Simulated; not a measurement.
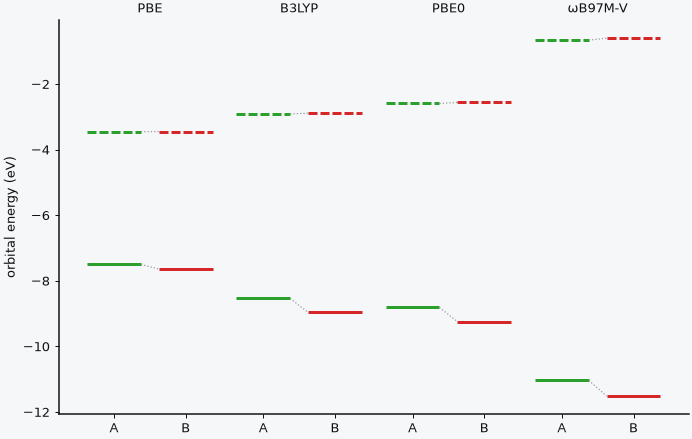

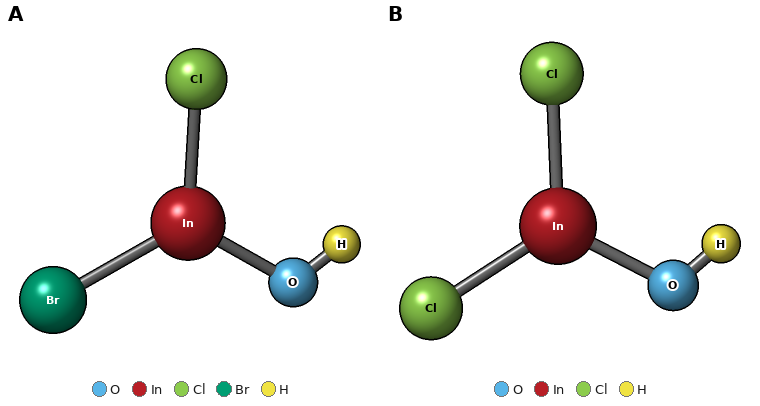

One change: A, InHOBrCl (SMILES [OH][In]([Cl])[Br]), becomes B, InHOCl₂ (SMILES [OH][In]([Cl])[Cl]). Br on In is replaced by Cl. HOMO (solid) and LUMO (dashed) computed in def2-TZVPP at PBE0-D4/def2-TZVP geometries, both minima by their frequencies, gas phase.

Q: What does the change do to HOMO and LUMO?

A: PBE: the HOMO falls by 0.14 eV, the LUMO hardly moves, and the separation goes from 4.04 to 4.19 eV. B3LYP: the HOMO falls by 0.43 eV, the LUMO rises by 0.02 eV, and the separation goes from 5.63 to 6.08 eV. PBE0: the HOMO falls by 0.43 eV, the LUMO rises by 0.03 eV, and the separation goes from 6.22 to 6.68 eV. ωB97M-V: the HOMO falls by 0.48 eV, the LUMO rises by 0.06 eV, and the separation goes from 10.37 to 10.92 eV.

Q: Do the functionals agree on the effect?

A: They agree on the direction for both levels; the HOMO shift lies between −0.48 and −0.14 eV and the LUMO shift between 0.01 and 0.06 eV, while the separations themselves differ by up to 6.7 eV between functionals.

Caveats: core potentials past krypton; spin-orbit coupling is left out, and with In it can shift these values.
